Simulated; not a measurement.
# AlCl2HO2···HCl: what the fields show

Input file:

```
crystal:
  periodic: [false, false, false]
  atoms:
    - { symbol: Al, position_ang: [-0.3569, -0.8767, -0.0147] }
    - { symbol: Cl, position_ang: [-1.8488, 1.2513, -0.1834] }
    - { symbol: Cl, position_ang: [-0.4598, -1.8594, -1.7899] }
    - { symbol: Cl, position_ang: [-0.7348, -1.8198, 1.7551] }
    - { symbol: H, position_ang: [-0.1915, 1.3122, -0.7522] }
    - { symbol: O, position_ang: [0.9432, 0.7366, -0.7218] }
    - { symbol: O, position_ang: [1.0271, 0.3139, 0.6324] }
    - { symbol: H, position_ang: [1.6214, 0.9419, 1.0746] }
basis:
  gaussian: { orbitals: def2-SVP }
hamiltonian:
  xc: pbe0
  dispersion: d4
relax:
  f_tol: 0.15
  max_steps: 25
  restrain:
    - { distance: [0, 5], at: 1.87, k: 30.0 }
    - { distance: [4, 1], at: 1.33, k: 30.0 }
    - { distance: [0, 1], at: 3.53, k: 30.0 }
    - { distance: [4, 5], at: 2.27, k: 30.0 }
output:
  orbitals: {}
```

Launched as:

```sh
dft run input.yaml --threads 2 --pin off --max-ram 3072MiB --backend cpu --events-out ev --progress --plain --runs-dir out
```

The fields are those of the run's last geometry, not of the input's.

Not at a stationary point (largest force 1.6 eV/Å).

Computed with an electronic-structure code, RKS PBE0-D4/def2-SVP.

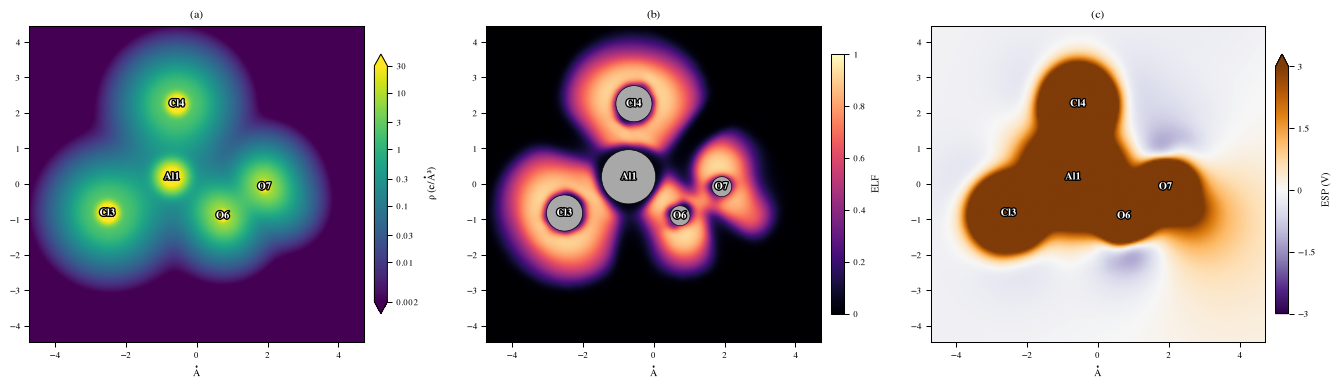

Figure 1. (a) total electron density; (b) electron localisation function; (c) electrostatic potential on the plane of atoms Cl3, Al1 and O6. Grey discs cover the atomic cores in the ELF map.

### What do the fields say about this system?

The plane passes through Al, Cl and O nuclei.
O–O (1.44 Å): ρ at the midpoint is about 2 e/Å³; the ELF peaks at about 0.75 between the atoms; a shared electron pair.
Al–O (1.82 Å): the density is about 0.7 e/Å³ at the midpoint; the ELF peaks at about 0.90 in the valence shell of O, 0.6 Å from its nucleus, and is about 0.55 at the midpoint.
Al–Cl (2.07 Å): ρ at the midpoint is about 0.74 e/Å³; the ELF peaks at about 0.85 in the valence shell of Cl, 0.9 Å from its nucleus, and is about 0.80 at the midpoint.
The ELF also peaks beside Cl3, O6, O7 and Cl4, away from the bonds: lone-pair regions.
Outside the dense part of the complex the potential is most negative (−1.2 V) near O6.

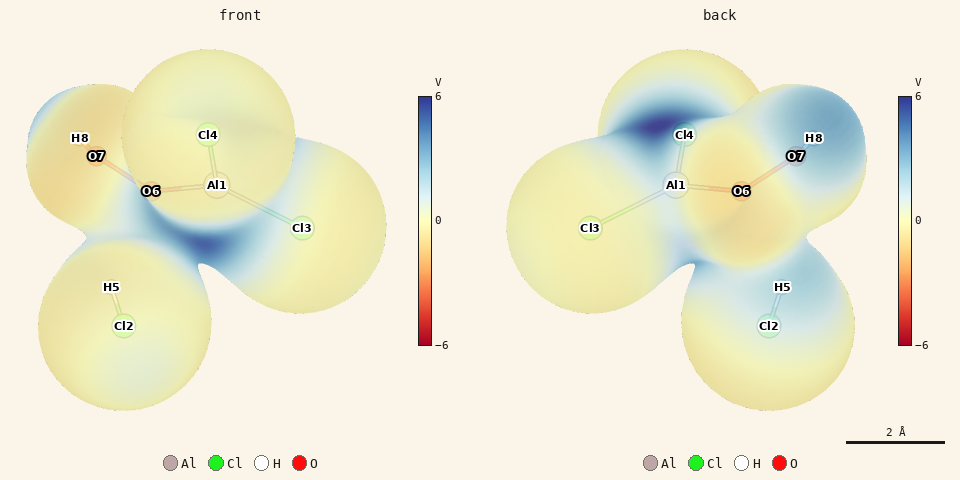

Figure 2. The electrostatic potential painted on the density surface at 0.004 e/bohr³, seen from the front and from behind; red is negative and blue positive.

### Which sites attract a positive test charge, and which a negative one?

A positive charge is drawn to the negative regions and a negative charge to the positive ones. The most negative region (about −1.1 V) lies over O7, the most positive (about +5.4 V) over Al1. Cl2 shows a σ-hole: about +0.6 V at the tip opposite its bond, against about −0.2 V on its flanks. Cl4 shows a σ-hole: about +0.2 V at the tip opposite its bond, against about −0.3 V on its flanks. O7 is a likely acceptor of a hydrogen bond.

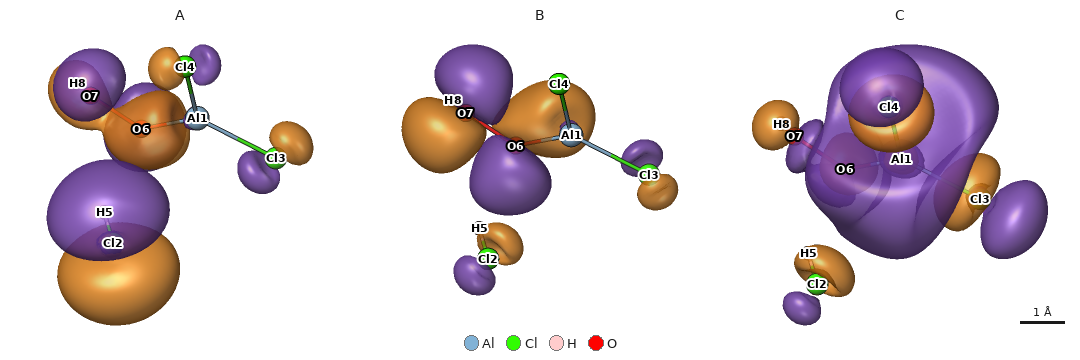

Figure 3. Three frontier orbitals at ±0.06 Å⁻³ᐟ² (orange and purple are the two phases), in no order.

### Which picture is the HOMO−1, the HOMO and the LUMO?

A is the HOMO−1 (−9.25 eV). Its weight (Hirshfeld) is mainly on Cl2 (about 65 %), O6 (about 20 %) and O7 (about 10 %). B is the HOMO (−7.84 eV). It lies mainly on O7 (about 50 %) and O6 (about 40 %); π-antibonding (π*) across O7–O6. C is the LUMO (−1.03 eV). Its weight (Hirshfeld) is mainly on Al1 (about 50 %), Cl3 (about 15 %), Cl4 (about 15 %) and O6 (about 10 %).

### What is the HOMO–LUMO gap?

6.81 eV between the orbital energies.

Run time: the PBE0-D4/def2-SVP relaxation behind this (8 atoms in its input) took 31 s on 2 threads of Intel Xeon 6975P-C (Granite Rapids), with a peak memory of 0.3 GiB. The host was shared with other jobs. The program was a development build.
